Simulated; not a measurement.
Geometry relaxation of MoS (part 1 of 2)

System: MoS (4 atoms in the cell).
Method: DFT r2SCAN+U, scalar-relativistic, plane waves, PAW, Ueff = 4.38 eV on Mo d, spin-polarised.

The structure was built on a prototype by a generator; it need not be a known phase. Figures and captions count atoms from 1; the log counts them from 0 in places.

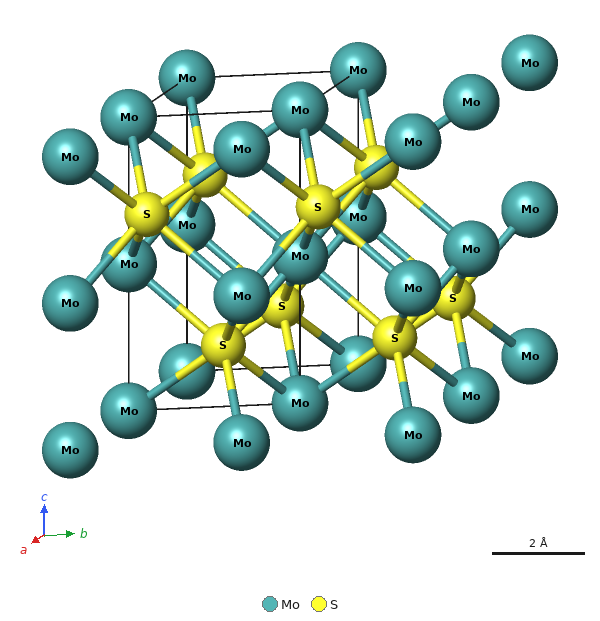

**Figure 1.** The starting structure (ball-and-stick view of the cell of the calculation, repeated 2 × 2 × 1, seen slightly off an axis). An atom can appear more than once, as a periodic image.

## Input file
```yaml
crystal:
  lattice:
    - [3.8149160914, 0.0, 0.0]
    - [-1.9074580457, 3.3038142484, 0.0]
    - [0.0, 0.0, 6.6171681466]
  atoms:
    - { symbol: Mo, position: [0.0, 0.0, 0.0], spin: 3.63 }
    - { symbol: Mo, position: [0.0, 0.0, 0.5], spin: 3.63 }
    - { symbol: S, position: [0.3333333333, 0.6666666667, 0.25], spin: -0.19 }
    - { symbol: S, position: [0.6666666667, 0.3333333333, 0.75], spin: -0.19 }
basis:
  ecutwfc: 500
kpoints:
  mp_grid: { grid: [12, 12, 6] }
hamiltonian:
  xc: r2scan
  hubbard: { sites: [{ species: Mo, l: d, u_eff: 4.38 }] }
scf:
  occupations: { method: gaussian, width: 0.1 }
output:
  forces: true
  stress: true
  eigenvalues: true
  populations: true
magnetization:
  spin_polarized: true
relax:
  adjacent_minimum: "off"
  f_tol: 0.01
  max_steps: 80
  cell: { stress_tol: 0.05 }
```

Machine: 1 thread of Intel Xeon @ 2.50GHz (Skylake/Cascade Lake), 189 GiB of memory available, shared host.

Launch command:
```bash
dft run input.yaml --threads 1 --pin off --max-ram 2560MiB --backend cpu --events-out ev --progress --plain --runs-dir out
```

## What the program printed
```
Mo: projections on atomic orbitals take those of the free atom [Ar 3d10] 4s2 4p6 4d5 5s1, of charge +0.00 (hamiltonian.pseudopotentials.projection_atoms); the dataset's partial waves leave at most 6.0e-6 of an orbital's norm unspanned inside its sphere
S: projections on atomic orbitals take those of the free atom [Ne] 3s2 3p4, of charge +0.00 (hamiltonian.pseudopotentials.projection_atoms); the dataset's partial waves leave at most 1.6e-7 of an orbital's norm unspanned inside its sphere
Engine: dft, x86_64-unknown-linux-gnu
Pseudopotentials: kind: paw
Pseudopotential: Mo, paw, valence charge 14, recommended cutoff 500 eV (meta_gga), Mo.paw
Pseudopotential: S, paw, valence charge 6, recommended cutoff 500 eV (meta_gga), S.paw
Functional definition: r2SCAN
  parameter k0 = 0.174
  parameter k1 = 0.065
  parameter a1 = 4.9479
  exchange = r2scan_x(k0 = k0, k1 = k1, a1 = a1)
  correlation = r2scan_c
Crystal: 4 atoms, lattice volume = 83.401 Å³
Basis set: ecut = 500 eV, 2071 PW (Γ), exchange–correlation on 120×120×200 points (64 copies of the dense FFT grid, shifted against one another)
Bands: 29, of which v1, the nominal top of the filled ones, is band 20 counted from 1 (19 counted from 0)
Symmetry: 24 space group operations
Space group: P63/mmc (ITA 194), of the structure as read, at distance tolerance 4.4e-5 Å
Magnetic group: BNS 194.263 (UNI 1493), of the structure as read, at distance tolerance 4.4e-5 Å
k-points: 76 of 864
Non-local potential: Mo, projectors of the file, l = 0: 3, l = 1: 2, l = 2: 2, l = 3: 1
Non-local potential: S, projectors of the file, l = 0: 2, l = 1: 2, l = 2: 2
PAW form: soft (Blöchl's): semilocal exchange-correlation on the pseudo side does not see the compensation charge
PAW frozen core: Mo, regenerated for the run's functional (the file was generated under x = pbe(κ = 0.804, μ = 0.2195149727645171), c = pbe(β = 0.06672455060314922))
PAW frozen core: S, regenerated for the run's functional (the file was generated under x = pbe(κ = 0.804, μ = 0.2195149727645171), c = pbe(β = 0.06672455060314922))
PAW one-centre angular grid: Mo, 590 points (default); XC on 160 Gauss nodes
PAW one-centre angular grid: S, 302 points (default); XC on 160 Gauss nodes
Initial density: superposition of atomic densities (chi_scale 0.1, normalization cell)
Starting moments: Σ|m| = 7.64 μB on 4 of 4 sites
Initial wavefunctions: pseudopotential atomic-orbital guess
Functional: x = r2scan, c = r2scan; τ floored in thin density (d = 2e-4 eV/Å³)
SCF iter   1: F=—  HF=-11741.528235 eV  |F-HF|=—  |Δ(HF+E_count)|=         —  Δρ=3.46e-2 (↑1.95e-2 ↓3.46e-2)  dr2=3.30e0  dr2_τ=5.07e-2  dr2_m=2.10e-1  M=8.000 μB ∫|m|=8.390 μB  β_m=1.00  ethr=3.10e-3  ⟨swp⟩=5.2  Hψ=17711  notcnv=0
preconditioner: auto → Kerker (q_TF=auto, 2.414 Å⁻¹)  [metal: Δε(μ)=0.014 eV  Ē_g=9.768 eV  σ=0.100 eV  W_gap=0.08  n_scr=22 (ndim 8)  ℏωp=19.9 eV  f_vac=0.000  D(μ)=1.41/eV (n_scr^D=2)]
spin=Collinear: Kerker preconditioning applied to the charge; magnetization (m = ρ↑ − ρ↓) channel mixes plain (no charge-response kernel on spin).
SCF iter   2: F=—  HF=-11741.788939 eV  |F-HF|=—  |Δ(HF+E_count)|=   2.61e-1  Δρ=1.77e-2 (↑1.37e-2 ↓1.77e-2)  dr2=1.45e0  dr2_τ=5.28e-3  dr2_m=8.87e-3  M=8.000 μB ∫|m|=8.531 μB  β_m=1.00  ethr=3.10e-3  ⟨swp⟩=2.9  Hψ=8713  notcnv=0  defer=153  κ⁻¹=1.0e0(r=1)
SCF iter   3: F=—  HF=-11741.610432 eV  |F-HF|=—  |Δ(HF+E_count)|=   1.79e-1  Δρ=8.02e-3 (↑8.02e-3 ↓6.52e-3)  dr2=6.68e-2  dr2_τ=1.36e-2  dr2_m=1.69e-2  M=8.000 μB ∫|m|=8.723 μB  β_m=1.00  ethr=3.10e-3  ⟨swp⟩=2.1  Hψ=7136  notcnv=0  defer=153  κ⁻¹=2.0e-3(r=2)
SCF iter   4: F=—  HF=-11741.700672 eV  |F-HF|=—  |Δ(HF+E_count)|=   9.02e-2  Δρ=2.54e-3 (↑2.54e-3 ↓2.04e-3)  dr2=1.19e-2  dr2_τ=2.71e-4  dr2_m=3.63e-4  M=8.000 μB ∫|m|=8.762 μB  β_m=1.00  ethr=1.67e-4  ⟨swp⟩=2.8  Hψ=8067  notcnv=0  defer=153  κ⁻¹=6.5e-4(r=3)
SCF iter   5: F=—  HF=-11741.739526 eV  |F-HF|=—  |Δ(HF+E_count)|=   3.89e-2  Δρ=9.66e-4 (↑9.66e-4 ↓6.28e-4)  dr2=1.39e-3  dr2_τ=1.09e-4  dr2_m=6.15e-5  M=8.000 μB ∫|m|=8.768 μB  β_m=1.00  ethr=2.97e-5  ⟨swp⟩=2.4  Hψ=7084  notcnv=0  defer=153
Mixer restart at iter 5: flushing history
spin-set hold released at iteration 5 (site moments contracting): the magnetisation degrees of freedom join the quasi-Newton model from the next iteration; the mixer history was flushed
SCF iter   6: F=—  HF=-11741.758749 eV  |F-HF|=—  |Δ(HF+E_count)|=   1.92e-2  Δρ=6.11e-4 (↑6.11e-4 ↓5.58e-4)  dr2=9.69e-4  dr2_τ=2.12e-5  dr2_m=5.08e-6  M=8.000 μB ∫|m|=8.772 μB  β_m=1.00  ethr=3.48e-6  ⟨swp⟩=2.3  Hψ=7098  notcnv=0  defer=153  κ⁻¹=1.0e0(r=1)
SCF iter   7: F=—  HF=-11741.777824 eV  |F-HF|=—  |Δ(HF+E_count)|=   1.91e-2  Δρ=2.94e-4 (↑2.94e-4 ↓2.39e-4)  dr2=2.74e-4  dr2_τ=2.28e-6  dr2_m=8.48e-6  M=8.000 μB ∫|m|=8.775 μB  β_m=1.00  ethr=2.42e-6  ⟨swp⟩=2.0  Hψ=7171  notcnv=0  defer=153  κ⁻¹=5.8e-3(r=2)
SCF iter   8: F=—  HF=-11741.777860 eV  |F-HF|=—  |Δ(HF+E_count)|=   3.66e-5  Δρ=1.90e-4 (↑1.90e-4 ↓1.81e-4)  dr2=1.56e-4  dr2_τ=6.72e-7  dr2_m=5.74e-7  M=8.000 μB ∫|m|=8.772 μB  β_m=1.00  ethr=6.85e-7  ⟨swp⟩=1.8  Hψ=5182  notcnv=0  defer=153  κ⁻¹=1.3e-3(r=3)
SCF iter   9: F=—  HF=-11741.777873 eV  |F-HF|=—  |Δ(HF+E_count)|=   1.24e-5  Δρ=7.90e-5 (↑7.90e-5 ↓7.71e-5)  dr2=2.44e-5  dr2_τ=1.82e-7  dr2_m=9.98e-7  M=8.000 μB ∫|m|=8.767 μB  β_m=1.00  ethr=3.89e-7  ⟨swp⟩=2.2  Hψ=6046  notcnv=0  defer=153  κ⁻¹=2.9e-4(r=4)
SCF iter  10: F=—  HF=-11741.777878 eV  |F-HF|=—  |Δ(HF+E_count)|=   4.84e-6  Δρ=4.03e-5 (↑4.03e-5 ↓3.99e-5)  dr2=4.45e-6  dr2_τ=6.06e-8  dr2_m=1.42e-7  M=8.000 μB ∫|m|=8.768 μB  β_m=1.00  ethr=6.11e-8  ⟨swp⟩=2.1  Hψ=6036  notcnv=0  defer=153  κ⁻¹=6.6e-5(r=5)
SCF iter  11: F=—  HF=-11741.777879 eV  |F-HF|=—  |Δ(HF+E_count)|=   1.16e-6  Δρ=2.30e-5 (↑1.99e-5 ↓2.30e-5)  dr2=1.70e-6  dr2_τ=1.09e-8  dr2_m=8.93e-9  M=8.000 μB ∫|m|=8.769 μB  β_m=1.00  ethr=1.11e-8  ⟨swp⟩=2.4  Hψ=6549  notcnv=0  defer=153  κ⁻¹=1.4e-5(r=6)
SCF iter  12: F=—  HF=-11741.777879 eV  |F-HF|=—  |Δ(HF+E_count)|=   7.29e-7  Δρ=1.00e-5 (↑1.00e-5 ↓9.28e-6)  dr2=4.91e-7  dr2_τ=1.78e-9  dr2_m=1.52e-9  M=8.000 μB ∫|m|=8.769 μB  β_m=1.00  ethr=4.24e-9  ⟨swp⟩=2.6  Hψ=6592  notcnv=0  defer=153  κ⁻¹=4.1e-6(r=7)
SCF iter  13: F=-11741.777879 eV  HF=-11741.777879 eV  |F-HF|=1.10e-8  |Δ(HF+E_count)|=   4.82e-8  Δρ=5.25e-6 (↑5.25e-6 ↓4.62e-6)  dr2=8.13e-8  dr2_τ=1.04e-9  dr2_m=6.23e-9  M=8.000 μB ∫|m|=8.769 μB  ethr=2.50e-10  ⟨swp⟩=7.0  Hψ=18048  notcnv=0
SCF 1 converged in 13 iterations: F = -11741.777879 eV  dr2 = 8.13e-8
  greatest PAW one-centre occupation: 1.002 electrons in one spin orbital (limit 2), on the Mo atom at site 1 (counted from 0), in its partial waves of l = 1
relax step   1: F+E_penalty+E_count = -11741.77787946 eV  Δ(F+E_penalty+E_count) = +0.000e0 eV  max|allowed force component| = 3.469e-17 eV/Å  Δτ_max = 0.0000 Å  P = +0.231 GPa  Ω = 83.401 Å³  (13 SCF iters, dr2 threshold 1.00e-7 eV, accepted)
Crystal: 4 atoms, lattice volume = 83.788 Å³
Basis set: ecut = 500 eV, 2059 PW (Γ), exchange–correlation on 120×120×200 points (64 copies of the dense FFT grid, shifted against one another)
Initial density: handed on by an earlier stage of this run
Starting moments: Σ|m| = 7.64 μB on 4 of 4 sites; this step starts from the density that it was given
Initial wavefunctions: those handed on with the density
iter 1 solved again at ethr=2.15e-7 eV; its pass at ethr=3.10e-3 eV (dr2=8.60e-5 eV) is discarded
SCF iter   1: F=—  HF=-11741.774606 eV  |F-HF|=—  |Δ(HF+E_count)|=         —  Δρ=5.73e-4 (↑5.73e-4 ↓5.16e-4)  dr2=7.46e-5  dr2_τ=7.01e-4  dr2_m=2.07e-4  M=8.000 μB ∫|m|=8.781 μB  β_m=1.00  ethr=2.15e-7  ⟨swp⟩=2.9  Hψ=24345  notcnv=0
preconditioner: auto → Kerker (q_TF=auto, 2.412 Å⁻¹)  [metal: Δε(μ)=0.073 eV  Ē_g=9.970 eV  σ=0.100 eV  W_gap=0.35  n_scr=22 (ndim 8)  ℏωp=19.9 eV  f_vac=0.000  D(μ)=0.87/eV (n_scr^D=2)]
spin=Collinear: Kerker preconditioning applied to the charge; magnetization (m = ρ↑ − ρ↓) channel mixes plain (no charge-response kernel on spin).
SCF iter   2: F=—  HF=-11741.777749 eV  |F-HF|=—  |Δ(HF+E_count)|=   3.14e-3  Δρ=1.47e-4 (↑1.47e-4 ↓1.37e-4)  dr2=5.84e-5  dr2_τ=7.43e-7  dr2_m=1.89e-6  M=8.000 μB ∫|m|=8.783 μB  β_m=1.00  ethr=1.86e-7  ⟨swp⟩=2.1  Hψ=7489  notcnv=0  κ⁻¹=1.0e0(r=1)
SCF iter   3: F=—  HF=-11741.777767 eV  |F-HF|=—  |Δ(HF+E_count)|=   1.75e-5  Δρ=1.07e-4 (↑1.07e-4 ↓1.02e-4)  dr2=3.75e-5  dr2_τ=1.96e-7  dr2_m=1.07e-7  M=8.000 μB ∫|m|=8.784 μB  β_m=1.00  ethr=1.46e-7  ⟨swp⟩=1.0  Hψ=4411  notcnv=0  κ⁻¹=6.1e-3(r=2)
SCF iter   4: F=—  HF=-11741.777785 eV  |F-HF|=—  |Δ(HF+E_count)|=   1.87e-5  Δρ=4.50e-5 (↑4.50e-5 ↓3.45e-5)  dr2=6.52e-6  dr2_τ=4.19e-8  dr2_m=2.35e-7  M=8.000 μB ∫|m|=8.786 μB  β_m=1.00  ethr=9.38e-8  ⟨swp⟩=2.1  Hψ=6210  notcnv=0  κ⁻¹=1.2e-3(r=3)
SCF iter   5: F=—  HF=-11741.777787 eV  |F-HF|=—  |Δ(HF+E_count)|=   1.84e-6  Δρ=2.51e-5 (↑2.51e-5 ↓2.14e-5)  dr2=2.36e-6  dr2_τ=1.05e-8  dr2_m=1.34e-8  M=8.000 μB ∫|m|=8.786 μB  β_m=1.00  ethr=1.63e-8  ⟨swp⟩=2.4  Hψ=6318  notcnv=0  κ⁻¹=2.8e-4(r=4)
SCF iter   6: F=—  HF=-11741.777788 eV  |F-HF|=—  |Δ(HF+E_count)|=   5.35e-7  Δρ=1.34e-5 (↑1.12e-5 ↓1.34e-5)  dr2=4.96e-7  dr2_τ=4.33e-9  dr2_m=1.27e-8  M=8.000 μB ∫|m|=8.785 μB  β_m=1.00  ethr=5.89e-9  ⟨swp⟩=2.2  Hψ=6143  notcnv=0  κ⁻¹=7.4e-5(r=5)
SCF iter   7: F=-11741.777788 eV  HF=-11741.777788 eV  |F-HF|=7.29e-8  |Δ(HF+E_count)|=   3.25e-7  Δρ=6.86e-6 (↑6.86e-6 ↓6.77e-6)  dr2=1.26e-7  dr2_τ=9.81e-10  dr2_m=1.07e-9  M=8.000 μB ∫|m|=8.785 μB  ethr=1.00e-9  ⟨swp⟩=4.4  Hψ=14480  notcnv=0
SCF 2 converged in 7 iterations: F = -11741.777788 eV  dr2 = 1.26e-7
relax step   2: F+E_penalty+E_count = -11741.77778802 eV  Δ(F+E_penalty+E_count) = +9.144e-5 eV  max|allowed force component| = 2.776e-17 eV/Å  Δτ_max = 0.0000 Å  P = -0.236 GPa  Ω = 83.788 Å³  energy of the carried Pulay correction = -1.360e-4 eV  (7 SCF iters, dr2 threshold 4.00e-7 eV, accepted)
Crystal: 4 atoms, lattice volume = 83.592 Å³
iter 1 solved again at ethr=1.01e-7 eV; its pass at ethr=3.10e-3 eV (dr2=4.05e-5 eV) is discarded
SCF iter   1: F=—  HF=-11741.777534 eV  |F-HF|=—  |Δ(HF+E_count)|=         —  Δρ=2.76e-4 (↑2.76e-4 ↓2.50e-4)  dr2=1.66e-5  dr2_τ=1.63e-4  dr2_m=4.79e-5  M=8.000 μB ∫|m|=8.780 μB  β_m=1.00  ethr=1.01e-7  ⟨swp⟩=3.0  Hψ=23952  notcnv=0
preconditioner: auto → Kerker (q_TF=auto, 2.413 Å⁻¹)  [metal: Δε(μ)=0.001 eV  Ē_g=9.989 eV  σ=0.100 eV  W_gap=0.01  n_scr=22 (ndim 8)  ℏωp=19.9 eV  f_vac=0.000  D(μ)=0.85/eV (n_scr^D=2)]
spin=Collinear: Kerker preconditioning applied to the charge; magnetization (m = ρ↑ − ρ↓) channel mixes plain (no charge-response kernel on spin).
SCF iter   2: F=—  HF=-11741.778297 eV  |F-HF|=—  |Δ(HF+E_count)|=   7.63e-4  Δρ=7.28e-5 (↑7.28e-5 ↓6.76e-5)  dr2=1.30e-5  dr2_τ=1.78e-7  dr2_m=4.56e-7  M=8.000 μB ∫|m|=8.778 μB  β_m=1.00  ethr=4.16e-8  ⟨swp⟩=2.1  Hψ=7475  notcnv=0  κ⁻¹=1.0e0(r=1)
SCF iter   3: F=—  HF=-11741.778301 eV  |F-HF|=—  |Δ(HF+E_count)|=   4.51e-6  Δρ=5.26e-5 (↑5.26e-5 ↓5.00e-5)  dr2=8.22e-6  dr2_τ=4.90e-8  dr2_m=2.80e-8  M=8.000 μB ∫|m|=8.778 μB  β_m=1.00  ethr=3.25e-8  ⟨swp⟩=1.0  Hψ=4416  notcnv=0  κ⁻¹=6.3e-3(r=2)
SCF iter   4: F=—  HF=-11741.778306 eV  |F-HF|=—  |Δ(HF+E_count)|=   4.66e-6  Δρ=2.12e-5 (↑2.12e-5 ↓1.65e-5)  dr2=1.33e-6  dr2_τ=9.70e-9  dr2_m=5.49e-8  M=8.000 μB ∫|m|=8.777 μB  β_m=1.00  ethr=2.06e-8  ⟨swp⟩=2.1  Hψ=6209  notcnv=0  κ⁻¹=1.2e-3(r=3)
SCF iter   5: F=—  HF=-11741.778306 eV  |F-HF|=—  |Δ(HF+E_count)|=   4.24e-7  Δρ=1.17e-5 (↑1.17e-5 ↓9.75e-6)  dr2=4.85e-7  dr2_τ=2.31e-9  dr2_m=3.31e-9  M=8.000 μB ∫|m|=8.777 μB  β_m=1.00  ethr=3.33e-9  ⟨swp⟩=2.4  Hψ=6423  notcnv=0  κ⁻¹=2.7e-4(r=4)
SCF iter   6: F=-11741.778307 eV  HF=-11741.778307 eV  |F-HF|=7.27e-8  |Δ(HF+E_count)|=   1.07e-7  Δρ=6.28e-6 (↑5.26e-6 ↓6.28e-6)  dr2=1.16e-7  dr2_τ=9.21e-10  dr2_m=2.49e-9  M=8.000 μB ∫|m|=8.777 μB  ethr=1.00e-9  ⟨swp⟩=3.8  Hψ=11831  notcnv=0
SCF 3 converged in 6 iterations: F = -11741.778307 eV  dr2 = 1.16e-7
relax step   3: F+E_penalty+E_count = -11741.77830667 eV  Δ(F+E_penalty+E_count) = -5.186e-4 eV  max|allowed force component| = 1.850e-17 eV/Å  Δτ_max = 0.0000 Å  P = -0.004 GPa  Ω = 83.592 Å³  energy of the carried Pulay correction = -6.736e-5 eV  (6 SCF iters, dr2 threshold 4.00e-7 eV, accepted)
Initial wavefunctions: pseudopotential atomic-orbital guess (no wavefunctions were taken with the density)
iter 1 solved again at ethr=1.90e-8 eV; its pass at ethr=3.10e-3 eV (dr2=7.61e-6 eV) is discarded
```

Time and hardware: the r2SCAN+U cell relaxation behind this (4 atoms in its input) took 6 min of wall time on one thread of Intel Xeon at 2.5 GHz (Skylake/Cascade Lake). The machine was shared with other jobs. The program was a development build.
